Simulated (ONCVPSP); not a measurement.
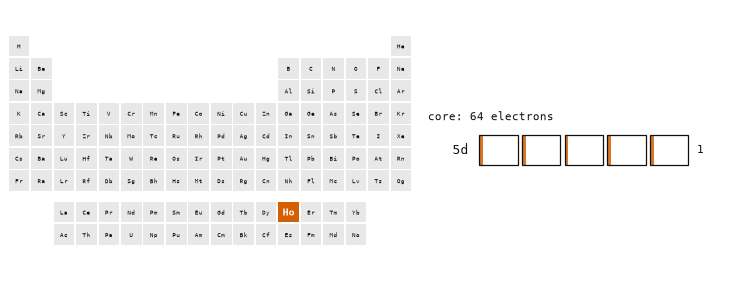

*Left, the place of holmium in the periodic table; right, the valence shells of the reference configuration: a box for each of the 2l + 1 orbitals, shaded by the share of the shell that is filled, with the electron count at the right.*

Pseudopotential generation: Ho (part 1 of 2)

Holmium (Ho, Z = 67), core [Xe] 4f10, reference valence 5d1 (an ion of charge +2), valence charge 3. Computed at this level: ONCV potential, BLYP, fully relativistic, made with ONCVPSP 4.0.1.

The input:
```
# ATOM AND REFERENCE CONFIGURATION
# atsym  z   nc   nv     iexc    psfile
  Ho 67.00   12    1  -106131      upf
#
#   n    l    f
    1    0    2.00
    2    0    2.00
    2    1    6.00
    3    0    2.00
    3    1    6.00
    3    2   10.00
    4    0    2.00
    4    1    6.00
    4    2   10.00
    4    3   10.00
    5    0    2.00
    5    1    6.00
    5    2    1.00
#
# PSEUDOPOTENTIAL AND OPTIMIZATION
# lmax
    3
#
#   l,   rc,      ep,       ncon, nbas, qcut
    0    2.25    0.41    4    7    2.40
    1    2.60    0.40    3    7    3.10
    2    2.80    0.00    4    9    6.20
    3    3.00    0.31    5    9    3.90
#
# LOCAL POTENTIAL
# lloc, lpopt,  rc(5),   dvloc0
    4    5    1.70    6.50
#
# VANDERBILT-KLEINMAN-BYLANDER PROJECTORs
# l, nproj, debl
    0    2    3.80
    1    2    2.50
    2    1    1.70
    3    2    3.70
#
# MODEL CORE CHARGE
# icmod, fcfact, rcfact
    0    0.00    0.00
#
# LOG DERIVATIVE ANALYSIS
# epsh1, epsh2, depsh
   -2.00    5.00    0.02
#
# OUTPUT GRID
# rlmax, drl
    6.00    0.01
#
# TEST CONFIGURATIONS
# ncnf
    4
# nvcnf
#   n    l    f
    2
    5    2    1.00
    6    0    2.00
#
    2
    5    2    1.00
    6    0    1.00
#
    2
    5    2    1.00
    6    0    1.50
#
    1
    5    2    2.00
#
```

Hardware: 1 CPU thread, shared host.

Command:
```bash
oncvpspr.x < Ho.dat > Ho.out
```

Log (extracts):
```
ONCVPSP  (Optimized Norm-Conservinng Vanderbilt PSeudopotential)
relativistic version 4.0.1

#   n    l    f        energy (Ha)
    1    0    2.00    -2.0382640D+03
    2    0    2.00    -3.4139196D+02
    2    1    6.00    -2.9345222D+02    -3.2495521D+02
    3    0    2.00    -7.6867755D+01
    3    1    6.00    -6.3102168D+01    -6.9680542D+01
    3    2   10.00    -4.9346226D+01    -5.0783286D+01
    4    0    2.00    -1.5809987D+01
    4    1    6.00    -1.1474534D+01    -1.2956179D+01
    4    2   10.00    -6.5064110D+00    -6.7760627D+00
    4    3   10.00    -8.4182453D-01    -8.8021357D-01
    5    0    2.00    -2.5124450D+00
    5    1    6.00    -1.5272108D+00    -1.7247457D+00
    5    2    1.00    -5.5161849D-01    -5.6621598D-01

Reference configufation results
  iterations    39
  all-electron total energy (Ha)   -1.26284374D+04

Begin loop to  construct optimized pseudo wave functions
and semi-local pseudopoentials for all angular momenta

WARNING wellstate: moderately localized bound state found for n= 6 l=  0
WARNING scattering state with energy  0.05000000
WARNING will be used for the first projector

   Wellstate for l =  0  n =  7 kap= -1
     eigenvalue =   0.0500
     asymptotic potential =   0.5500
     half-point radius =  5.2057

   Wellstate for l =  0  n =  9 kap= -1
     eigenvalue =   3.8500
     asymptotic potential =   4.3500
     half-point radius =  3.9373

Calculating optimized projector #   1

 for l=   0

    Fraction of norm inside rc  0.109816
    Optimizing pswf for qcut=   2.41 a_B^-1,  ecut=   2.90 Ha
    Residual kinetic energy error=  7.20D-03 Ha

    Energy error per electron        Cutoff
         Ha          eV             Ha
         0.01000     0.27211        2.72
         0.00100     0.02721       20.47
         0.00010     0.00272       25.63
         0.00001     0.00027       37.86

Calculating optimized projector #   2

 for l=   0

    Fraction of norm inside rc  0.071686
    Optimizing pswf for qcut=   2.41 a_B^-1,  ecut=   2.90 Ha
    Residual kinetic energy error=  3.24D-01 Ha

    Energy error per electron        Cutoff
         Ha          eV             Ha
         0.01000     0.27211       28.22
         0.00100     0.02721       34.53
         0.00010     0.00272       45.95
         0.00001     0.00027       65.23

WARNING wellstate: moderately localized bound state found for n= 6 l=  1
WARNING scattering state with energy  0.05000000
WARNING will be used for the first projector

   Wellstate for l =  1  n =  7 kap= -2
     eigenvalue =   0.0500
     asymptotic potential =   0.5500
     half-point radius =  6.8572

   Wellstate for l =  1  n =  9 kap= -2
     eigenvalue =   2.5500
     asymptotic potential =   3.0500
     half-point radius =  5.0027

Calculating optimized projector #   1

 for l=   1

    Fraction of norm inside rc  0.107531
    Optimizing pswf for qcut=   3.09 a_B^-1,  ecut=   4.79 Ha
    Residual kinetic energy error=  1.10D-03 Ha

    Energy error per electron        Cutoff
         Ha          eV             Ha
         0.01000     0.27211        1.58
         0.00100     0.02721        5.34
         0.00010     0.00272       26.63
         0.00001     0.00027       58.81

Calculating optimized projector #   2

 for l=   1

    Fraction of norm inside rc  0.092748
    Optimizing pswf for qcut=   3.09 a_B^-1,  ecut=   4.79 Ha
    Residual kinetic energy error=  5.03D-02 Ha

    Energy error per electron        Cutoff
         Ha          eV             Ha
         0.01000     0.27211       24.89
         0.00100     0.02721       42.69
         0.00010     0.00272       86.83

   Wellstate for l =  1  n =  6 kap=  1
     eigenvalue =   0.4000

   Wellstate for l =  1  n =  9 kap=  1
     eigenvalue =   2.1026

Calculating optimized projector #   1

 for l=   1

    Fraction of norm inside rc  0.164160
    Optimizing pswf for qcut=   3.09 a_B^-1,  ecut=   4.79 Ha
    Residual kinetic energy error=  1.61D-03 Ha

    Energy error per electron        Cutoff
         Ha          eV             Ha
         0.01000     0.27211        1.05
         0.00100     0.02721        8.50
         0.00010     0.00272       30.90
         0.00001     0.00027       68.55

Calculating optimized projector #   2

 for l=   1

    Fraction of norm inside rc  0.095265
    Optimizing pswf for qcut=   3.09 a_B^-1,  ecut=   4.79 Ha
    Residual kinetic energy error=  5.38D-02 Ha

    Energy error per electron        Cutoff
         Ha          eV             Ha
         0.01000     0.27211       27.08
         0.00100     0.02721       44.24
         0.00010     0.00272       95.11

Calculating optimized projector #   1

 for l=   2

    Fraction of norm inside rc  0.723288
    Optimizing pswf for qcut=   6.19 a_B^-1,  ecut=  19.18 Ha
    Residual kinetic energy error=  2.47D-09 Ha

    Energy error per electron        Cutoff
         Ha          eV             Ha
         0.01000     0.27211        6.99
         0.00100     0.02721        9.72
         0.00010     0.00272       12.10
         0.00001     0.00027       14.05

Calculating optimized projector #   1

 for l=   2

    Fraction of norm inside rc  0.743006
    Optimizing pswf for qcut=   6.19 a_B^-1,  ecut=  19.18 Ha
    Residual kinetic energy error=  3.20D-09 Ha

    Energy error per electron        Cutoff
         Ha          eV             Ha
         0.01000     0.27211        7.27
         0.00100     0.02721       10.04
         0.00010     0.00272       12.40
         0.00001     0.00027       14.31

   Wellstate for l =  3  n =  6 kap= -4
     eigenvalue =   0.3100
     asymptotic potential =   0.8100
     half-point radius =  6.8679

   Wellstate for l =  3  n =  9 kap= -4
     eigenvalue =   4.0100
     asymptotic potential =   4.5100
     half-point radius =  5.0463

Calculating optimized projector #   1

 for l=   3

    Fraction of norm inside rc  0.234956
    Optimizing pswf for qcut=   3.90 a_B^-1,  ecut=   7.62 Ha
    Residual kinetic energy error=  2.76D-04 Ha

    Energy error per electron        Cutoff
         Ha          eV             Ha
         0.01000     0.27211        3.90
         0.00100     0.02721        6.33
         0.00010     0.00272       13.21
         0.00001     0.00027       33.83

Calculating optimized projector #   2

 for l=   3

    Fraction of norm inside rc  0.147678
    Optimizing pswf for qcut=   3.90 a_B^-1,  ecut=   7.62 Ha
    Residual kinetic energy error=  8.98D-02 Ha

    Energy error per electron        Cutoff
         Ha          eV             Ha
         0.01000     0.27211       13.00
         0.00100     0.02721       41.05
         0.00010     0.00272       46.75
         0.00001     0.00027       51.88

   Wellstate for l =  3  n =  5 kap=  3
     eigenvalue =   0.3100

   Wellstate for l =  3  n =  9 kap=  3
     eigenvalue =   3.6521

Calculating optimized projector #   1

 for l=   3

    Fraction of norm inside rc  0.178762
    Optimizing pswf for qcut=   3.90 a_B^-1,  ecut=   7.62 Ha
    Residual kinetic energy error=  2.33D-04 Ha

    Energy error per electron        Cutoff
         Ha          eV             Ha
         0.01000     0.27211        3.02
         0.00100     0.02721        5.92
         0.00010     0.00272       12.60
         0.00001     0.00027       33.65

Calculating optimized projector #   2

 for l=   3

    Fraction of norm inside rc  0.148112
    Optimizing pswf for qcut=   3.90 a_B^-1,  ecut=   7.62 Ha
    Residual kinetic energy error=  9.67D-02 Ha

    Energy error per electron        Cutoff
         Ha          eV             Ha
         0.01000     0.27211       15.52
         0.00100     0.02721       41.56
         0.00010     0.00272       46.99
         0.00001     0.00027       52.79

Construct Vanderbilt / Kleinmman-Bylander projectors

B matrix Hermiticity error, ll=  0  kap= -1
   1   2   -1.4915D-04

  Orthonormal projector coefficients  9.8967E+00  2.3335E+00

B matrix Hermiticity error, ll=  1  kap= -2
   1   2   -8.6146D-05

  Orthonormal projector coefficients  5.5962E+00  1.3870E+00

B matrix Hermiticity error, ll=  1  kap=  1
   1   2    1.1703D-04

  Orthonormal projector coefficients  5.1694E+00  1.1947E+00

B matrix Hermiticity error, ll=  3  kap= -4
   1   2    5.3489D-05

  Orthonormal projector coefficients -2.4004E+00  6.7154E-01

B matrix Hermiticity error, ll=  3  kap=  3
   1   2   -4.2227D-05

  Orthonormal projector coefficients -2.4648E+00  6.4305E-01

 Orthonormal scalar projector coefficients, l =  1
  5.4520E+00  1.3200E+00  3.1671E-03  1.7053E-03

 Orthonormal spin-orbit projector coefficients, l =  1
  3.4542E-01  1.7283E-01 -6.5902E-02 -3.9518E-02

 Orthonormal scalar projector coefficients, l =  2
 -2.2478E+00 -1.2066E-04

 Orthonormal spin-orbit projector coefficients, l =  2
  2.8769E-02 -6.2849E-03

 Orthonormal scalar projector coefficients, l =  3
 -2.4261E+00  6.4863E-01  9.4353E-03 -6.2041E-04

 Orthonormal spin-orbit projector coefficients, l =  3
 -5.9352E-02  5.3810E-02  4.0073E-02 -7.9975E-03

Pseudoatom total energy   -0.704604

Diagnostic tests using Vanderbilt-Kleinman-Bylander pseudopotentials
  relativistic with J = L +/- 1/2 projectors

   l  kap   rcore       rmatch      e in        delta e    norm test   slope test

run_diag_r: lschvkbbe ERROR   1   0  -1  60  4.99999998E-02 -5.00000019E-03
   0  -1   2.2627393   2.3314410   0.0500000  -0.0550000   0.1296499   0.3567256
run_diag_r: lschvkbbe ERROR   2   0  -1  60  3.85000000E+00  3.41500000E+00
   0  -1   2.2627393   2.3314410   3.8500000  -0.4350000  98.0090038   5.5670988

   1  -2   2.6120775   2.6913858   0.0500000  -0.0004375   0.9997016   0.9997016
   1   1   2.6120775   2.6913858  -0.3973721  -0.0004500   0.9997014   0.9997014
   1  -2   2.6120775   2.6913858   2.5500000  -0.0006629   1.0011882   1.0011882
   1   1   2.6120775   2.6913858   2.5204631  -0.0011870   1.0010384   1.0010384

   2  -3   2.8064792   2.8916900  -0.5516185  -0.0000010   0.9999985   1.0000097
   2   2   2.8064792   2.8916900  -0.5662160   0.0000004   1.0000009   0.9999974

   3  -4   3.0153491   3.1069016   0.3100000   0.0000042   1.0000187   1.0000187
   3   3   3.0153491   3.1069016  -0.0478937   0.0000044   1.0000132   1.0000132
   3  -4   3.0153491   3.1069016   4.0100000   0.0000066   0.9999650   0.9999650
   3   3   3.0153491   3.1069016   4.0073139   0.0000071   0.9999370   0.9999370

Diagnostic tests using Vanderbilt-Kleinman-Bylander pseudopotentials
  relativistic with scalar and spin-orbit non-local projectors

   l  kap   rcore       rmatch      e in        delta e    norm test   slope test

run_diag_r: lschvkbbe ERROR   1   0  -1  60  4.99999998E-02 -5.00000019E-03
   0  -1   2.2627393   2.3314410   0.0500000  -0.0550000   0.1296499   0.3567256
run_diag_r: lschvkbbe ERROR   2   0  -1  60  3.85000000E+00  3.41500000E+00
   0  -1   2.2627393   2.3314410   3.8500000  -0.4350000  98.0090038   5.5670988

   1  -2   2.6120775   2.6913858   0.0500000  -0.0005608   0.9997019   0.9997019
   1   1   2.6120775   2.6913858  -0.3973721  -0.0005697   0.9997045   0.9997045
   1  -2   2.6120775   2.6913858   2.5500000  -0.0011980   1.0020256   1.0020256
   1   1   2.6120775   2.6913858   2.5204631  -0.0019753   1.0019081   1.0019081

   2  -3   2.8064792   2.8916900  -0.5516185   0.0000124   0.9999806   1.0000485
   2   2   2.8064792   2.8916900  -0.5662160   0.0000146   0.9999813   1.0000327

   3  -4   3.0153491   3.1069016   0.3100000   0.0003349   0.9999122   0.9999122
   3   3   3.0153491   3.1069016  -0.0478937   0.0002684   0.9999199   0.9999199
   3  -4   3.0153491   3.1069016   4.0100000   0.0000604   0.9999364   0.9999364
   3   3   3.0153491   3.1069016   4.0073139   0.0000674   0.9999086   0.9999086

Ghost test for J = L + 1/2

 Testing for bound ghosts
   n   l    E NL Schr. Eq   E Basis Diag.   E Cutoff

   1   0       -0.588058       -0.582510     36.41

   2   1       -0.407796       -0.400005     32.05

   3   2       -0.551619       -0.551510     43.77

   4   3       -0.163173       -0.133587     53.96

 Testing for highly-localized positive-energy ghosts
       l    <radius>/rc     E Basis Diag.   E Cutoff

       0        0.417606        3.420077     36.41  WARNING - GHOST(+)

       1        0.667366        3.165513     32.05  WARNING - GHOST(+)

Ghost test for J = L - 1/2

 Testing for bound ghosts
   n   l    E NL Schr. Eq   E Basis Diag.   E Cutoff

   1   0       -0.588058       -0.582510     36.41

   2   1       -0.427757       -0.422007     32.05

   3   2       -0.566216       -0.566126     43.77

   4   3       -0.163165       -0.133609     53.96

 Testing for highly-localized positive-energy ghosts
       l    <radius>/rc     E Basis Diag.   E Cutoff

       0        0.417606        3.420077     36.41  WARNING - GHOST(+)

       1        0.803345        3.183997     32.05  WARNING - GHOST(+)

Test configuration 0
```

(Continued in part 2.) Outcome of the run: generated, with a spurious state above the valence levels.

Run time: the ONCVPSP run behind this took 6.4 s of wall time on one thread (processor not recorded).
